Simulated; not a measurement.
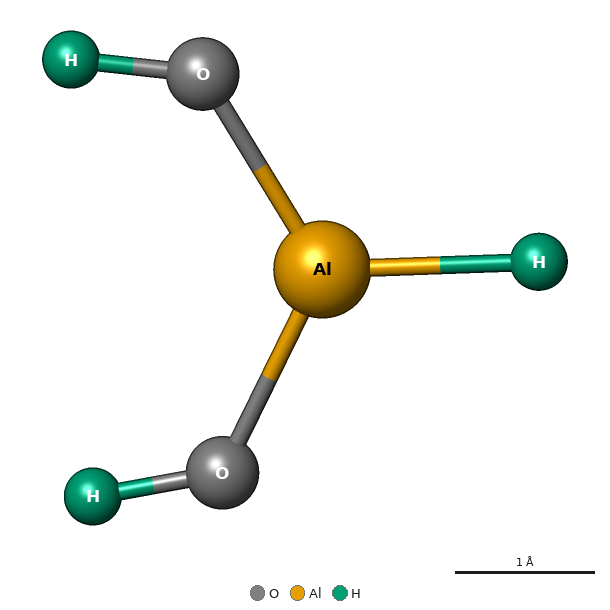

Starting geometry of the run.

The calculation was set up as follows.

```yaml
crystal:
  periodic: [false, false, false]
  atoms:
    - {symbol: O, position_ang: [-1.271161, -0.307093, -0.753411]}
    - {symbol: Al, position_ang: [0.269158, 0.307193, -0.418962]}
    - {symbol: O, position_ang: [1.095599, 0.056073, 1.035610]}
    - {symbol: H, position_ang: [-1.809471, -0.839435, -0.172208]}
    - {symbol: H, position_ang: [0.974256, 1.161064, -1.525118]}
    - {symbol: H, position_ang: [0.783718, -0.441701, 1.787889]}
basis:
  gaussian: {orbitals: "6-31G*"}
hamiltonian: {xc: {name: revPBE}}
md: {timestep: 1 fs, n_steps: 20, ensemble: nvt_langevin, temperature: 700, initial_velocities: maxwell_boltzmann, friction: 0.01, seed: 181}
```

Command:

```sh
dft run in.yaml --threads 4 --pin off --events-out ev --progress --plain --max-ram 10444MiB
```

What the program printed (its end):

```
mean field -10738.38140332 eV, -394.6282378357 hartree, gradient 1.7e-5 eV, S^2 0.000000; 0 other end points of the search recorded, 0 dependent functions left out
the calculation of the forces begins
reference -10738.38145712 eV, -394.6282398127 hartree; 16, 16 occupied and 39, 39 virtual orbitals, 614 factors
md step    19: t =    19.00 fs  T =   431.6 K  F+E_penalty+E_count = -10738.38140332 eV  E_kin = 0.334694 eV  (25 SCF iters)
these checks for a lower state are left out or cut short: starts, cluster_reference, orbital_swaps, neighbouring_geometries, increment
614 factors; their error is unknown
mean field -10738.45299234 eV, -394.6308686835 hartree, gradient 1.6e-5 eV, S^2 0.000000; 0 other end points of the search recorded, 0 dependent functions left out
the calculation of the forces begins
reference -10738.45304604 eV, -394.6308706569 hartree; 16, 16 occupied and 39, 39 virtual orbitals, 614 factors
614 factors; their error is unknown
mean field -10738.45299234 eV, -394.6308686835 hartree, gradient 1.6e-5 eV, S^2 0.000000; 1 other end points of the search recorded, 0 dependent functions left out
the calculation of the forces begins
reference -10738.45304604 eV, -394.6308706569 hartree; 16, 16 occupied and 39, 39 virtual orbitals, 614 factors
md step    20: t =    20.00 fs  T =   438.1 K  F+E_penalty+E_count = -10738.45299234 eV  E_kin = 0.339744 eV  (25 SCF iters)
Total energy: -10738.45304604 eV, -394.6308706569 hartree
Atom 0 at    -1.346783    -0.208712    -0.825286 Å, force     0.060446    -0.602261     1.049363 eV/Å
Atom 1 at     0.271040     0.306984    -0.377931 Å, force     0.783334     0.027048     0.612619 eV/Å
Atom 2 at     1.092580    -0.098554     1.103021 Å, force    -1.655751    -0.336766    -2.050046 eV/Å
Atom 3 at    -1.792348    -0.809185    -0.156644 Å, force     0.459161     0.702436    -0.766708 eV/Å
Atom 4 at     1.151667     1.145690    -1.443619 Å, force    -0.385513    -0.154678     0.082113 eV/Å
Atom 5 at     1.602022     0.025780     1.879649 Å, force     0.738322     0.364221     1.072658 eV/Å
Dipole moment:     0.043998    -0.091239     0.456213 e Å
```

The run converged.

Timing: the run behind this (6 atoms in its input) needed 3.8 s of wall time on 4 threads of Intel Xeon 6975P-C. The host was shared, and the program was a development build.
